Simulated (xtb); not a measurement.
# C2H6GeS (SMILES C=[CH][GeH2][SH]): a chain of runs

We compute a geometry optimisation (GFN2-xTB), then the harmonic vibrations, then the harmonic vibrations (GFN2-xTB) of C2H6GeS. 

The results are computed with xtb 6.7.1 later snapshot.

## (1) The system as given

The species is C2H6GeS (10 atoms), meant as a singlet with charge 0. SMILES: `C=[CH][GeH2][SH]`. The shape comes from GFN2-xTB, which is rough for such elements, and wasn't checked as a minimum. This is one conformer, not always the lowest. The run starts from this shape.

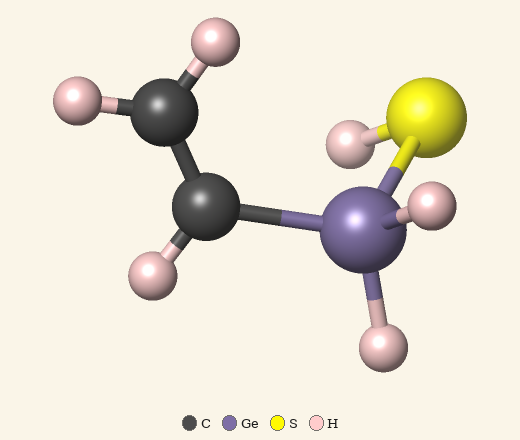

Viewed from a chosen angle; carbon dark grey, germanium purple, sulfur yellow, hydrogen pink.

## (2) A structure relaxation at GFN2-xTB (run 1)

File .CHRG:

```
0
```

File .UHF:

```
0
```

File struc.tmol:

```
$coord
     -1.764172720906      2.811156582993     -0.190333215272  c
     -1.696218169464      0.367684012068     -0.709403187185  c
      0.602255715918     -2.014731507770      0.964837467450  ge
      4.596078496747     -0.961171398768      0.337013757066  s
     -3.044254300466      4.098532505395     -1.121817016623  h
     -0.535661767286      3.634170104790      1.215566329666  h
     -2.946782226958     -0.409635932035     -2.129022143787  h
      0.127556513412     -4.666584178457     -0.005669178374  h
      0.307534029522     -2.043833290089      3.792529154034  h
      4.353664429480     -0.815586898127     -2.153645275191  h
$end
```

Started as:

```console
xtb struc.tmol --gfn 2 -o vtight > out.txt
```

What it wrote:

```text
* xtb version 6.7.1
[...]
          :  # basis functions                  34          :
[...]
          :  # electrons                        24          :
[...]
          :  Hamiltonian                  GFN2-xTB          :
[...]
          :  net charge                          0          :
          :  unpaired electrons                  0          :
[...]
   *** convergence criteria satisfied after 13 iterations ***
[...]
   *** GEOMETRY OPTIMIZATION CONVERGED AFTER 57 ITERATIONS ***
[...]
   *** convergence criteria satisfied after 3 iterations ***
[...]
         ::                     SUMMARY                     ::
         :::::::::::::::::::::::::::::::::::::::::::::::::::::
         :: total energy             -12.488385179352 Eh    ::
         :: gradient norm              0.000059414301 Eh/a0 ::
         :: HOMO-LUMO gap              3.885360645270 eV    ::
         ::.................................................::
         :: SCC energy               -12.627726553121 Eh    ::
         :: -> isotropic ES            0.002237443123 Eh    ::
         :: -> anisotropic ES          0.000812132827 Eh    ::
         :: -> anisotropic XC          0.008563900568 Eh    ::
         :: -> dispersion             -0.006308127423 Eh    ::
         :: repulsion energy           0.139341373769 Eh    ::
         :: add. restraining           0.000000000000 Eh    ::
         :: total charge               0.000000000000 e     ::
         :::::::::::::::::::::::::::::::::::::::::::::::::::::
[...]
        12        2.0000           -0.3840396             -10.4503 (HOMO)
        13                         -0.2412553              -6.5649 (LUMO)
[...]
     #   Z          covCN         q      C6AA      α(0)
     1   6          2.852    -0.067    29.657     8.926
     2   6          2.795    -0.074    29.825     8.946
     3  32          3.669     0.172   168.465    23.311
     4  16          1.813    -0.304   154.231    20.903
     5   1          0.926     0.044     2.393     2.419
     6   1          0.926     0.055     2.253     2.347
     7   1          0.925     0.044     2.398     2.422
     8   1          0.934    -0.023     3.485     2.919
     9   1          0.937    -0.018     3.377     2.873
    10   1          0.923     0.170     1.265     1.759
[...]
     #   Z sym  total        # sym  WBO       # sym  WBO       # sym  WBO
 ---------------------------------------------------------------------------
     1   6      3.991 --     2      1.976     5      0.970     6      0.967
     2   6      3.983 --     1      1.976     7      0.958     3      0.874
     3  32      3.690 --     4      1.026     2      0.874     9      0.835
                             8      0.824
     4  16      2.137 --     3      1.026    10      0.929
     5   1      0.998 --     1      0.970
     6   1      0.997 --     1      0.967
     7   1      0.998 --     2      0.958
     8   1      0.999 --     3      0.824
     9   1      1.000 --     3      0.835
    10   1      0.971 --     4      0.929
 ---------------------------------------------------------------------------
[...]
molecular dipole:
                 x           y           z       tot (Debye)
 q only:       -0.560       0.130      -0.458
   full:       -0.867       0.178      -0.572       2.678
molecular quadrupole (traceless):
[...]
          | TOTAL ENERGY              -12.488385179352 Eh   |
          | GRADIENT NORM               0.000059414301 Eh/α |
          | HOMO-LUMO GAP               3.885360645270 eV   |
           -------------------------------------------------
[...]
```

Standard error:

```text
normal termination of xtb
```

Run time: 0.25 s. Hardware: 1 thread of Arm Neoverse V1, shared host.

Step by step:

| step | energy from the first frame kept (eV) |
| --- | --- |
| 0 | 0.0000 |
| 3 | 0.0000 |
| 6 | -0.0002 |
| 9 | -0.0002 |
| 12 | -0.0002 |
| 15 | -0.0002 |
| 18 | -0.0003 |
| 21 | -0.0003 |
| 24 | -0.0004 |
| 27 | -0.0007 |
| 30 | -0.0018 |
| 33 | -0.0048 |
| 36 | -0.0016 |
| 39 | -0.0116 |
| 42 | -0.0165 |
| 45 | -0.0181 |
| 48 | -0.0189 |
| 51 | -0.0195 |
| 54 | -0.0198 |
| 56 | -0.0198 |

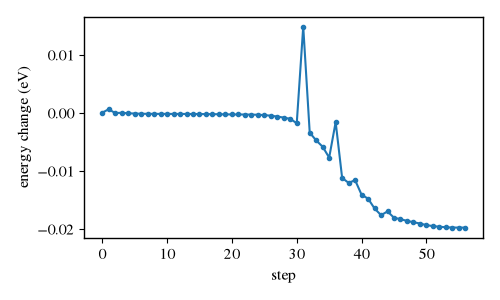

Energy along the run.

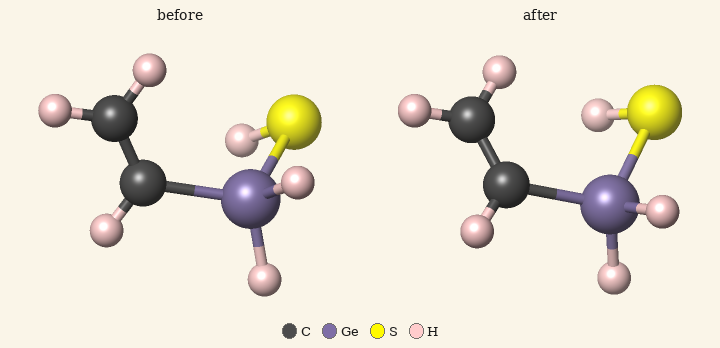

Before and after, at one scale.

After the run. Bond lengths: C1–C2 1.323 Å, C2–Ge3 1.960 Å, Ge3–S4 2.205 Å, C1–H5 1.080 Å, C1–H6 1.080 Å, C2–H7 1.081 Å, Ge3–H8 1.515 Å, Ge3–H9 1.506 Å, S4–H10 1.327 Å. Some angles: C1–C2–Ge3 124.4°, C2–Ge3–S4 111.4°, C1–C2–H7 119.8°, Ge3–C2–H7 115.8°, C2–C1–H5 122.6°, C2–C1–H6 121.5°, C2–Ge3–H8 110.0°, C2–Ge3–H9 112.5°, S4–Ge3–H8 110.0°, S4–Ge3–H9 106.1°.

## (3) The harmonic vibrations at GFN2-xTB (run 2)

File input.inp:

```
$chrg 0
$spin 0
$end
```

File mol.coord:

```
$coord
     -1.438535115110      2.738061976493     -0.662292314898  c
     -1.940465271072      0.319004667098     -0.284989596855  c
      0.525495040736     -2.164983631939      0.929046054650  ge
      4.393613239755     -0.613990915152      0.894237299434  s
     -2.842960673671      4.061474976091     -1.324301170876  h
      0.419670377757      3.508484420241     -0.312088269482  h
     -3.819873491057     -0.396181082028     -0.648780773107  h
      0.404949411246     -4.529938082385     -0.680603761045  h
      0.023111350504     -2.973956488630      3.610529630971  h
      4.275014028173      0.052043057472     -1.520662612486  h
$end
```

Started as:

```console
xtb mol.coord -I input.inp --hess --gfn 2 > mol.out
```

What it wrote, cut to the lines that bear on the results:

```text
* xtb version 6.7.1
[...]
          :  # basis functions                  34          :
[...]
          :  # electrons                        24          :
[...]
          :  Hamiltonian                  GFN2-xTB          :
[...]
          :  net charge                          0          :
          :  unpaired electrons                  0          :
[...]
   *** convergence criteria satisfied after 13 iterations ***
[...]
         ::                     SUMMARY                     ::
         :::::::::::::::::::::::::::::::::::::::::::::::::::::
         :: total energy             -12.488385178779 Eh    ::
         :: gradient norm              0.000066677880 Eh/a0 ::
         :: HOMO-LUMO gap              3.885309201597 eV    ::
         ::.................................................::
         :: SCC energy               -12.627725443523 Eh    ::
         :: -> isotropic ES            0.002237357776 Eh    ::
         :: -> anisotropic ES          0.000812068029 Eh    ::
         :: -> anisotropic XC          0.008563944313 Eh    ::
         :: -> dispersion             -0.006308116485 Eh    ::
         :: repulsion energy           0.139340264744 Eh    ::
         :: add. restraining           0.000000000000 Eh    ::
         :: total charge               0.000000000000 e     ::
         :::::::::::::::::::::::::::::::::::::::::::::::::::::
[...]
        12        2.0000           -0.3840391             -10.4502 (HOMO)
        13                         -0.2412565              -6.5649 (LUMO)
[...]
molecular dipole:
                 x           y           z       tot (Debye)
 q only:       -0.560       0.130      -0.458
   full:       -0.867       0.178      -0.572       2.678
Molecule has no symmetry elements
[...]
          | TOTAL ENERGY              -12.488385178788 Eh   |
          | TOTAL ENTHALPY            -12.416746832130 Eh   |
          | TOTAL FREE ENERGY         -12.456634519986 Eh   |
          | GRADIENT NORM               0.000066700434 Eh/α |
[...]
```

Standard error:

```text
normal termination of xtb
```

Wall time 0.26 s (1 thread of Arm Neoverse V1, shared host).

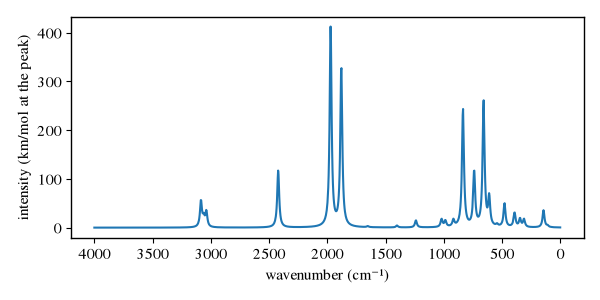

Harmonic infrared spectrum, unscaled, lines broadened by 10 cm⁻¹.

## (4) Vibrational wavenumbers at GFN2-xTB (intensities PTB) (run 3)

File coord:

```
$coord
     -1.438535115110      2.738061976493     -0.662292314898  c
     -1.940465271072      0.319004667098     -0.284989596855  c
      0.525495040736     -2.164983631939      0.929046054650  ge
      4.393613239755     -0.613990915152      0.894237299434  s
     -2.842960673671      4.061474976091     -1.324301170876  h
      0.419670377757      3.508484420241     -0.312088269482  h
     -3.819873491057     -0.396181082028     -0.648780773107  h
      0.404949411246     -4.529938082385     -0.680603761045  h
      0.023111350504     -2.973956488630      3.610529630971  h
      4.275014028173      0.052043057472     -1.520662612486  h
$end
```

Started as:

```console
xtb coord --ptb --chrg 0 --hess --raman > out.txt 2> xtb.err
```

What it wrote, cut to the lines that bear on the results:

```text
* xtb version 6.7.1
[...]
          :  # basis functions                  34          :
[...]
          :  # electrons                        24          :
[...]
          :  Hamiltonian                  GFN2-xTB          :
[...]
          :  net charge                          0          :
          :  unpaired electrons                  0          :
[...]
   *** convergence criteria satisfied after 13 iterations ***
[...]
         ::                     SUMMARY                     ::
         :::::::::::::::::::::::::::::::::::::::::::::::::::::
         :: total energy             -12.488385178779 Eh    ::
         :: gradient norm              0.000066677880 Eh/a0 ::
         :: HOMO-LUMO gap              3.885309201597 eV    ::
         ::.................................................::
         :: SCC energy               -12.627725443523 Eh    ::
         :: -> isotropic ES            0.002237357776 Eh    ::
         :: -> anisotropic ES          0.000812068029 Eh    ::
         :: -> anisotropic XC          0.008563944313 Eh    ::
         :: -> dispersion             -0.006308116485 Eh    ::
         :: repulsion energy           0.139340264744 Eh    ::
         :: add. restraining           0.000000000000 Eh    ::
         :: total charge               0.000000000000 e     ::
         :::::::::::::::::::::::::::::::::::::::::::::::::::::
[...]
        12        2.0000           -0.3840391             -10.4502 (HOMO)
        13                         -0.2412565              -6.5649 (LUMO)
[...]
molecular dipole:
                 x           y           z       tot (Debye)
 q only:       -0.560       0.130      -0.458
   full:       -0.867       0.178      -0.572       2.678
molecular quadrupole (traceless):
[...]
          | TOTAL ENERGY              -12.488385178788 Eh   |
          | TOTAL ENTHALPY            -12.416746832130 Eh   |
          | TOTAL FREE ENERGY         -12.456634519986 Eh   |
          | GRADIENT NORM               0.000066700434 Eh/α |
[...]
```

Standard error:

```text
normal termination of xtb
```

It took 2 s on 1 thread of Arm Neoverse V1, shared host.

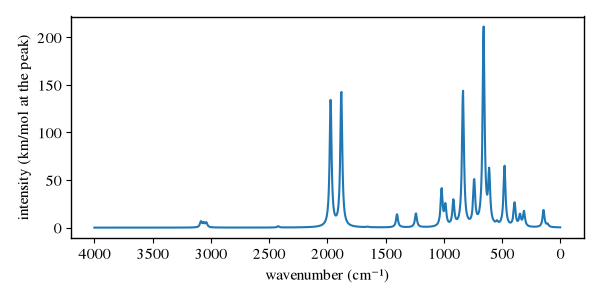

Harmonic infrared spectrum, unscaled, lines broadened by 10 cm⁻¹.

## (5) Summary of results

| quantity | value |
| --- | --- |
| run 1, GFN2-xTB: total energy at the end | -12.48839 Eh |
| run 1, GFN2-xTB: dipole moment | 2.68 D |
| run 1, GFN2-xTB: HOMO energy | -10.45 eV |
| run 1, GFN2-xTB: LUMO energy | -6.56 eV |
| run 1, GFN2-xTB: HOMO–LUMO gap | 3.89 eV |
| run 1, GFN2-xTB: dispersion energy | -16.56 kJ/mol |
| run 1, GFN2-xTB: mean polarisability (D4 model) | 76.8 bohr³ |
| run 2, GFN2-xTB: lowest harmonic wavenumber | 76 cm⁻¹ |
| run 2, GFN2-xTB: highest harmonic wavenumber | 3085 cm⁻¹ |
| run 2, GFN2-xTB: zero-point energy | 166.9 kJ/mol |

The optimisation (run 1, GFN2-xTB) took 57 steps and changed the energy by -0.020 eV. All 24 modes are real, so the shape is a minimum at this level. Mulliken charges (run 2, GFN2-xTB) run from -0.30 on S4 to +0.17 on Ge3.
